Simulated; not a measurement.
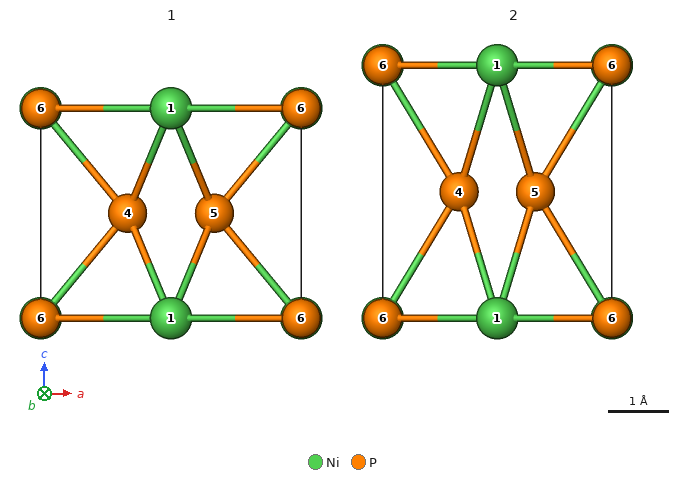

Two geometries of crystalline NiP (a generated structure, set up in P6/mmm) (coarse preliminary run), drawn at one scale. One is the start of a relaxation, the other its converged end. Style: ball-and-stick. Shown: the cell of the calculation, along the b axis.

Theory: DFT PBE, scalar-relativistic, plane waves, PAW. (plane-wave cutoff 420 eV; k-point mesh 6 × 6 × 4; occupations gaussian; smearing width 0.1 eV; collinear spin; cell and atoms relaxed; force threshold 0.04 eV/Å; at most 70 steps)

Question: Which geometry has the lower energy?

Answer: Structure 1 is the relaxed one. No atom moves by more than 0.005 Å relative to the cell. The volume changes by +7.3 %, with a = b 4.452 → 5.062 Å (+13.7 %), c 4.256 → 3.532 Å (−17.0 %). Near-neighbour distances that change, for instance: P–P 2.570 → 2.923 Å, Ni–Ni 2.226 → 2.531 Å, Ni–P 2.226 → 2.531 Å, Ni–P 2.486 → 2.292 Å. Among the angles between lasting bonds that change: Ni–P–Ni 117.7° → 100.8°, Ni–P–Ni 150.0° → 142.8°. The space group stays P6/mmm (No. 191). Over 8 accepted moves (10 points after the start) the energy falls by 353 meV per atom. All forces vanish by symmetry, so only the cell relaxes. The pressure goes from 24.16 to 0.03 GPa. The SCF was repeated twice at an unchanged geometry on a basis and grid sized afresh for the cell, which shifted the energy by 7.8 meV per atom at most. The program noted that the starting moments weren't kept. The run took 2.6 min on 1 thread of Arm Neoverse V1, with other jobs on the host, peak memory 0.37 GiB.
